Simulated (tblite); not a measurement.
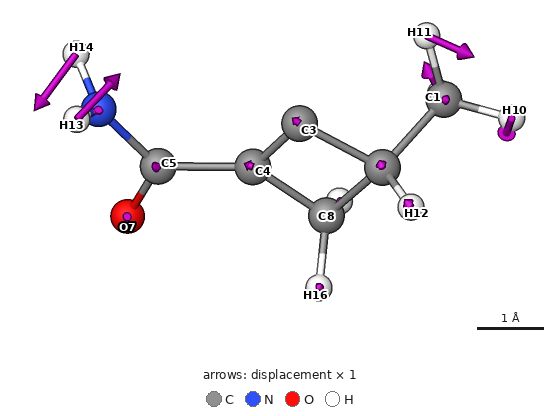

A relaxation of C$_{6}$H$_{8}$NO (multiplicity 2). The starting structure is drawn; purple arrows show the displacements, at their true length. The two geometries are superimposed by the best rigid fit.

Style: ball-and-stick. Shown at a tilt.

Computed with tblite, GFN2-xTB geometry optimisation, gas phase. 

**Atoms of which element are displaced furthest, and by how much?**

Hydrogen: up to 1.11 Å, against 0.15 Å for carbon.

**What happened in the run?**

The energy falls by 170.0 kJ/mol in 108 geometry steps. The atom that moves furthest after the best rigid fit is an H atom (1.11 Å). Largest moves by element: H 1.11 Å, C 0.15 Å, N 0.12 Å, O 0.11 Å. Some distances before and after: C–C 1.433 → 1.523 Å, C–C 1.481 → 1.556 Å, C–N 1.425 → 1.358 Å, C–C 1.277 → 1.333 Å. Among the angles between lasting bonds that change: C–C–C 108.2° → 116.6°, C–C–N 120.4° → 113.7°, N–C–O 117.8° → 122.9°. Groups turn about C–N by about 75°, C–C by about 45°. The run took 0.64 s on 1 thread of Arm Neoverse V1 (shared host).
